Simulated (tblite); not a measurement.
**GeSiH4S: frequency calculation**

System: GeSiH4S.
Method: GFN2-xTB, R-SCC (tblite 0.8.0).

The geometry was optimised with GFN2-xTB.

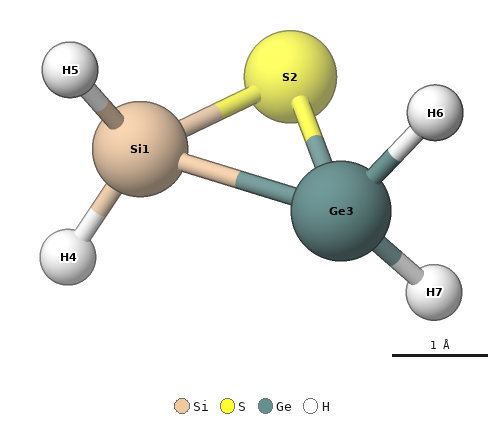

Figure 1. The structure (ball-and-stick view, seen at a tilt; atoms are numbered from 1 in the order of the input). Sticks mark near contacts. Bond lengths as drawn: Ge–H 1.54 Å, Ge–S 2.46 Å, Ge–Si 2.38 Å, H–Si 1.45 Å and S–Si 2.06 Å.

## The input (job.py)
```python
import json
import numpy as np
from tblite.interface import Calculator
from tblite.interface import symbols_to_numbers
from ase.data import atomic_masses

symbols = list(map(str, np.loadtxt("geom.xyz", skiprows=2, usecols=0, dtype=str, ndmin=1)))
numbers = np.array(symbols_to_numbers(symbols))
positions = np.loadtxt("geom.xyz", skiprows=2, usecols=(1, 2, 3), ndmin=2) / 0.52917721

xtb = Calculator("GFN2-xTB", numbers, positions, charge=0, uhf=0)
xtb.set("verbosity", 0)
xtb.set("accuracy", 0.01)
res = xtb.singlepoint()
h = 0.005  # bohr
n = positions.size
H, D = np.zeros((n, n)), np.zeros((n, 3))
for a in range(n):
    g, d = [], []
    for sign in (1, -1):
        x = positions.ravel().copy()
        x[a] += sign * h
        xtb.update(x.reshape(-1, 3))
        y = xtb.singlepoint()
        g.append(y.get('gradient').ravel())
        d.append(y.get('dipole'))
    H[a], D[a] = (g[0] - g[1]) / (2 * h), (d[0] - d[1]) / (2 * h)
mass = np.repeat(atomic_masses[numbers], 3)
H = (H + H.T) / 2 / np.sqrt(np.outer(mass, mass))
# project out translations and rotations
com = positions - atomic_masses[numbers] @ positions / atomic_masses[numbers].sum()
T = [np.tile(v, len(numbers)) for v in np.eye(3)] + [np.cross(com, v).ravel() for v in np.eye(3)]
U, sv, _ = np.linalg.svd((np.array(T) * np.sqrt(mass)).T)
Q = U[:, (sv > 1e-3 * sv.max()).sum():]
w, V = np.linalg.eigh(Q.T @ H @ Q)
freq = np.sign(w) * np.sqrt(np.abs(w)) * 5140.487
inten = (((Q @ V).T / np.sqrt(mass)) @ D) ** 2
inten = inten.sum(axis=1) * 974.88
print(f"E = {res.get('energy'):.8f} Eh, max gradient {np.abs(res.get('gradient')).max():.2e} Eh/bohr")
print("mode   frequency/cm^-1   IR/(km/mol)")
for i, (v, s) in enumerate(zip(freq, inten), 1):
    print(f"{i:4d} {v:14.2f} {s:14.3f}")
zpe = freq[freq > 0].sum() / 2 / 219474.63
print(f"imaginary modes: {(freq < -10).sum()}, zero-point energy {zpe:.6f} Eh = {zpe * 627.5095:.4f} kcal/mol")
out = {k: np.asarray(res.get(k)).tolist() for k in ("energy", "gradient", "charges", "dipole", "orbital-energies", "orbital-occupations")}
out.update(symbols=symbols, positions=(positions * 0.529177210903).tolist(), frequencies=freq.tolist(), intensities=inten.tolist(), zpe=zpe)
json.dump(out, open("results.json", "w"))
```

## File geom.xyz
```
7

Si    -1.068349    -0.161267    -0.606739
S     -0.156509     1.646651    -0.236032
Ge     0.972748    -0.378722     0.595802
H     -0.994729    -0.780545    -1.920671
H     -2.210671    -0.597497     0.180889
H      1.141734     0.221230     1.999085
H      2.315776     0.050151    -0.012333
```

Run on 1 thread of Intel Xeon @ 2.50GHz (Skylake/Cascade Lake), 189 GiB of memory available, shared host.

Command:
```bash
python job.py
```

## Output
```
E = -8.96094170 Eh, max gradient 2.51e-05 Eh/bohr
mode   frequency/cm^-1   IR/(km/mol)
   1         169.58          2.048
   2         215.25          6.956
   3         284.74         51.316
   4         373.95          3.260
   5         457.13         40.191
   6         503.87         64.762
   7         550.20         19.200
   8         566.85        212.415
   9         656.12         56.968
  10         782.97        288.410
  11         886.81        384.779
  12        1722.65        384.604
  13        1826.52        623.847
  14        2298.98        351.230
  15        2315.53        188.027
imaginary modes: 0, zero-point energy 0.031008 Eh = 19.4581 kcal/mol
```

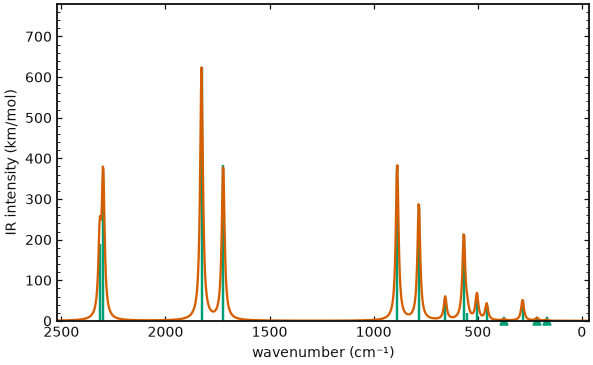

Figure 2. Harmonic infrared spectrum, unscaled: sticks (degenerate modes added up, dark ones marked on the axis) with a Lorentzian envelope of 16 cm⁻¹ full width, scaled to the tallest stick. 15 modes from 170 to 2316 cm⁻¹, none imaginary. The strongest line is at 1827 cm⁻¹ (624 km/mol). All modes, in cm⁻¹ (km/mol): 170 (2.0), 215 (7.0), 285 (51), 374 (3.3), 457 (40), 504 (65), 550 (19.2), 567 (212), 656 (57), 783 (288), 887 (385), 1723 (385), 1827 (624), 2299 (351), 2316 (188).

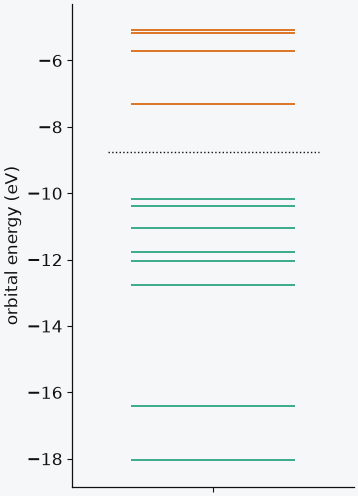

Figure 3. Orbital energies near the frontier; the dotted line parts filled from empty levels, and levels within 0.02 eV of each other stand side by side. Highest filled −10.18 eV, lowest empty −7.32 eV, 2.86 eV apart.

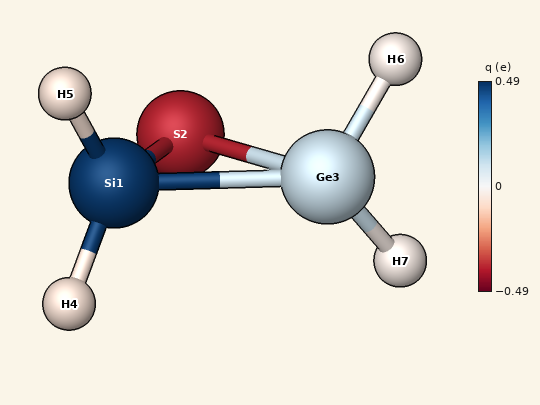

Figure 4. Mulliken charges, as the colour of each atom (ball-and-stick view, seen at a tilt; atoms are numbered from 1 in the order of the input). By element: Si +0.47, S −0.37, Ge +0.10 and H −0.06 to −0.03 e.

## Results in brief

- outcome: converged
- total energy: −8.960942 hartree
- basis functions: 31
- largest force: 0.002 eV/Å
- HOMO: −10.18 eV
- LUMO: −7.32 eV
- zero-point energy: 0.031008 hartree
- dipole moment: 4.85 D
- wavenumbers, lowest and highest: 170 and 2316 cm⁻¹
- wall time: 0.91 s
- peak memory: 0.067 GiB
